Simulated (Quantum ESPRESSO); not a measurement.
# Band structure of CdI₂

A single layer of CdI₂ with a hexagonal cell, 3.4 Å from its lowest to its highest nuclei; a = 4.335 Å in the plane. These bands were taken from a PBE calculation by Quantum ESPRESSO (a plane-wave cutoff of 1279 eV). Dots are the computed points. Zero is the top of the valence band.

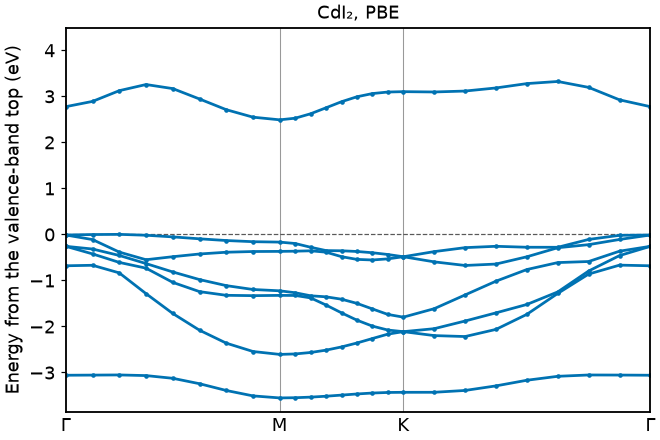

On the lines shown, the highest filled state is between Γ and M (about 25 % of the way from Γ), the lowest empty one at M. That makes an indirect gap of 2.49 eV. Vertical transitions start at 2.66 eV, at M. The top valence bands (5 of them) reach down to −2.6 eV. A gap of 0.4 eV parts them from the next set. Gaps from PBE tend to fall short of measured ones, often by a third or more. Spin–orbit coupling is left out.

```
point  highest filled (eV)  lowest empty (eV)  difference (eV)
    Γ                −0.01               2.77             2.79
    M                −0.17               2.49             2.66
    K                −0.49               3.10             3.59
```

Measured cost of this study's runs, whether or not they are used above (Quantum ESPRESSO's pw.x, PBE, CdI2, 3 atoms, cutoff 94 Ry), all on 8 MPI ranks of AMD EPYC 7R43 (Zen 3), shared host:

| run | k-mesh | wall time |
| --- | --- | --- |
| SCF | 9×9×1 | 40 s |
| bands at fixed density | – | 18 s |

Each time is that of one step. Some steps read the files of earlier runs, which need not all be listed here.

[This study's Quantum ESPRESSO runs used version 7.5.]
